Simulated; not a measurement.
CH₄BNaO

| atom | x (Å) | y (Å) | z (Å) |
| --- | --- | --- | --- |
| C | -1.6684 | -0.6734 | -1.2612 |
| B | -0.7309 | 0.3052 | -0.3644 |
| Na | -2.2891 | 2.2168 | -1.6725 |
| O | -0.8121 | 1.6110 | -0.3680 |
| H | -1.0562 | -1.3010 | -1.9208 |
| H | -2.4189 | -0.1795 | -1.9129 |
| H | -2.2283 | -1.3676 | -0.6220 |
| H | 0.0745 | -0.3005 | 0.3299 |

Geometry: B3LYP-D3(BJ)/6-311G**.

Computed with an electronic-structure code, isolated molecule in a Gaussian basis; Kohn-Sham density functional theory, functional PBE0.

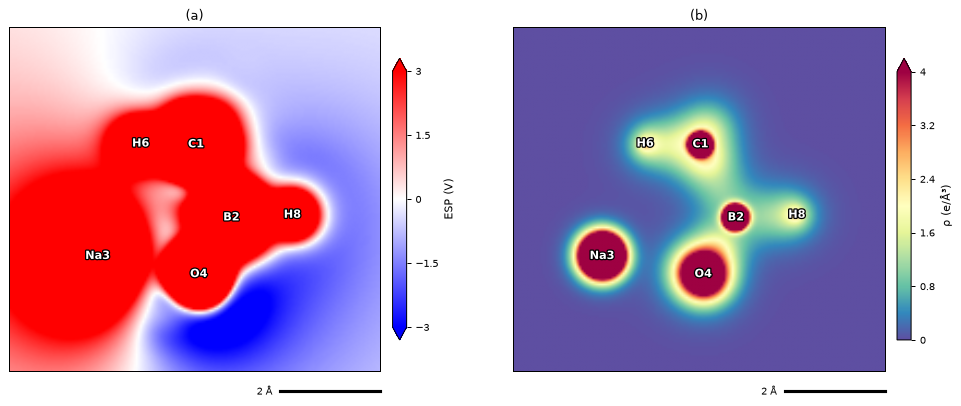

Figure 1. (a) electrostatic potential; (b) electron density on the plane of atoms Na3, B2 and H8.

What do the fields say about this system?

Answer. The plane passes through C, B, Na, O and H nuclei.
B–O (1.31 Å): the density is about 2.4 e/Å³ at the midpoint.
C–B (1.63 Å): the density is about 1.3 e/Å³ at the midpoint.
Na–O (2.06 Å): ρ is about 0.34 e/Å³ halfway.
Na–B (2.79 Å): the density is about 0.33 e/Å³ at the midpoint.
C–H (1.11 Å): the density is about 1.8 e/Å³ at the midpoint.
In this plane, outside the dense part of the molecule, the potential is most negative (−3.8 V) near O4.

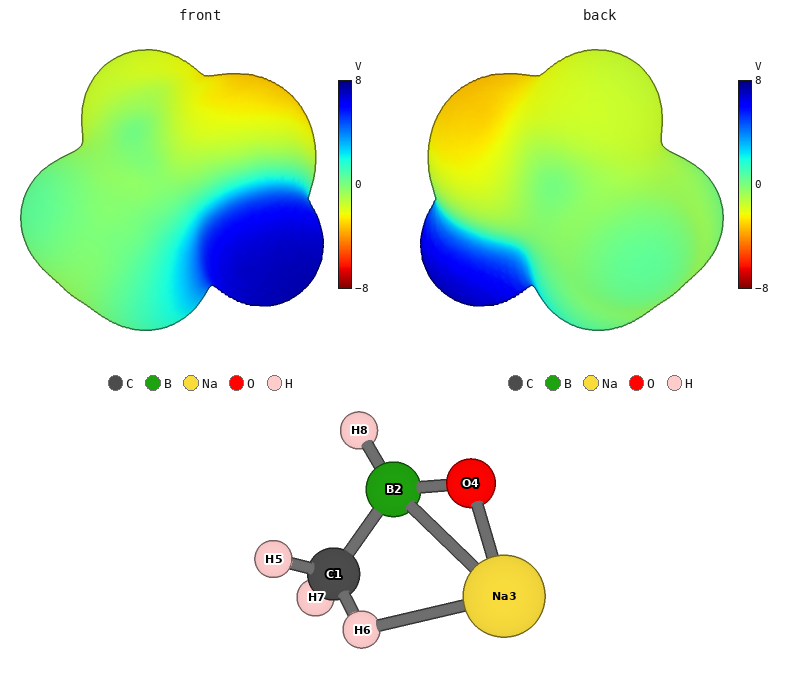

Figure 2. The molecular electrostatic potential painted on the density surface at 0.004 e/bohr³, seen from the front and from behind; the colour scale runs from red (negative) to blue (positive). The bare structure is drawn below in the same view.

Where is the surface potential most negative and most positive?

Answer. The most negative region (about −3.3 V) lies over O4, the most positive (about +7.2 V) over Na3. O4 is a likely acceptor of a hydrogen bond.

What dipole moment does the calculation give?

Answer. Its dipole moment is 8.22 D.

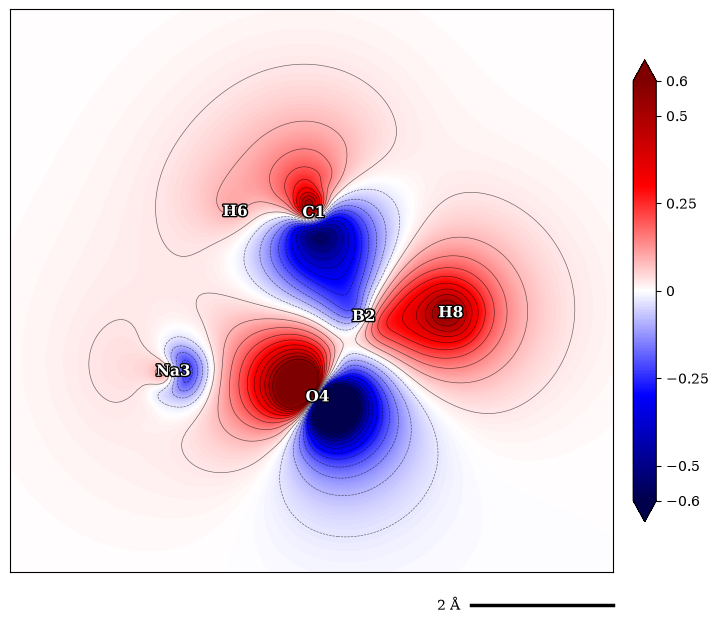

Figure 3. The HOMO on the plane of atoms O4, B2 and H8 (values in Å⁻³ᐟ²; the overall sign is arbitrary).

Where does this orbital lie, and at what energy?

Answer. Its weight (Hirshfeld) is mainly on O4 (about 50 %), H8 (about 15 %), B2 (about 15 %) and C1 (about 15 %). Its energy is −5.40 eV.

The run behind this (8 atoms in its input) took 4.8 s on 2 threads of Arm Neoverse V1. The command was `dft run input.yaml --threads 2 --pin off --max-ram 4350MiB --events-out events.jsonl --progress --plain --runs-dir runs`. The host was shared with other jobs. The program was a development build.
